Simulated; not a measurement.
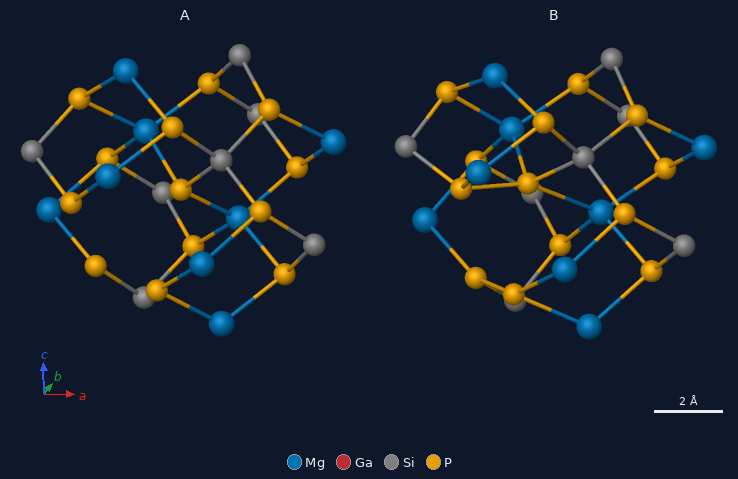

Two geometries of a defect cell of composition Mg15GaSi15P32 (cell charge +1), drawn at one scale. One is the start of a relaxation, the other its converged end. Style: ball-and-stick. Shown: the atoms within 5.0 Å of the atom that moves most (axes of the cell of the calculation (origin shifted)), slightly off an axis.

These are results of DFT, PBEsol, PAW, plane waves, not measurements. Set-up: plane-wave cutoff 420 eV; k-point mesh 1 × 1 × 1; mesh shifted by (0.25, 0.25, 0.25); no spin polarisation; atoms relaxed in a fixed cell; force threshold 0.03 eV/Å; at most 80 steps.

Which of the two is the end point?

Structure B is the relaxed one. The largest moves, 0.79 Å, are those of P atoms. By element the largest moves are P 0.79 Å, Mg 0.44 Å, Si 0.24 Å, Ga 0.05 Å. The lattice vectors keep their values. Among the contacts that change: P–P 3.715 → 2.290 Å, Mg–P 2.515 → 2.972 Å, Mg–P 2.537 → 2.869 Å, Mg–P 2.574 → 2.903 Å. New bonds form: P–P (3.72 → 2.29 Å), P–P (3.72 → 2.30 Å). Bond angles that change, for instance: Mg–P–Si 104.5° → 86.4°, Mg–P–Mg 96.2° → 81.5°, P–Mg–P 105.6° → 116.8°. After 11 accepted moves (12 points after the start) the energy has fallen by 2.758 eV per cell of the calculation. The largest force component goes from 1.1 to 0.019 eV/Å. 1 step only repeated the SCF at the same geometry. Cost: 2.1 min on 7 threads of Arm Neoverse-V2, peak memory 2.3 GiB.

Limits of the set-up: the cell is charged, on a uniform background, and energies carry no finite-size correction.
